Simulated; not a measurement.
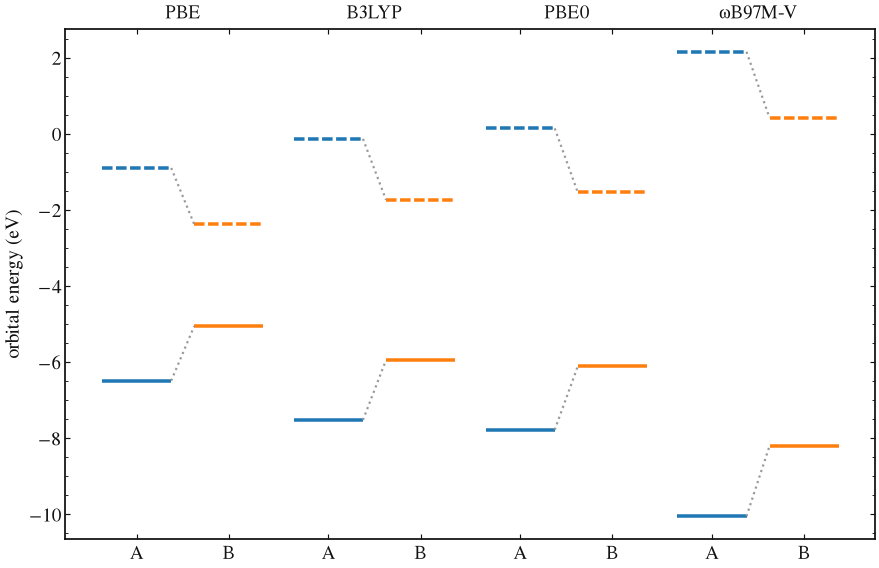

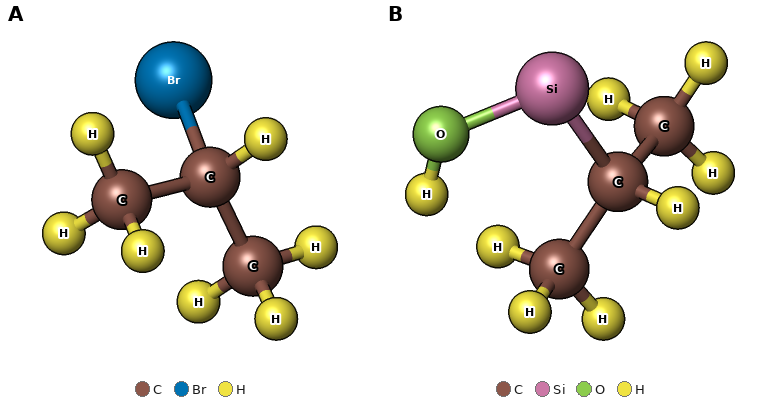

One change: A, C₃H₇Br (SMILES CC(C)Br), becomes B, C₃H₈OSi (SMILES CC(C)[Si]O). Br on C is replaced by SiHO (bound through Si). HOMO (solid) and LUMO (dashed) computed in def2-TZVPP at PBE0-D4/def2-TZVP geometries, both minima by their frequencies, gas phase. Empty levels above zero depend strongly on the basis.

What does the change do to HOMO and LUMO?

Answer. PBE: the HOMO rises by 1.43 eV, the LUMO falls by 1.48 eV, and the separation goes from 5.59 to 2.67 eV. B3LYP: the HOMO rises by 1.57 eV, the LUMO falls by 1.60 eV, and the separation goes from 7.39 to 4.21 eV. PBE0: the HOMO rises by 1.67 eV, the LUMO falls by 1.68 eV, and the separation goes from 7.92 to 4.57 eV. ωB97M-V: the HOMO rises by 1.85 eV, the LUMO falls by 1.73 eV, and the separation goes from 12.20 to 8.62 eV.

Do the functionals agree on the effect?

Answer. They agree on the direction for both levels; the HOMO shift lies between 1.43 and 1.85 eV and the LUMO shift between −1.73 and −1.48 eV, while the separations themselves differ by up to 6.6 eV between functionals.

Caveats: one conformer of each flexible molecule.
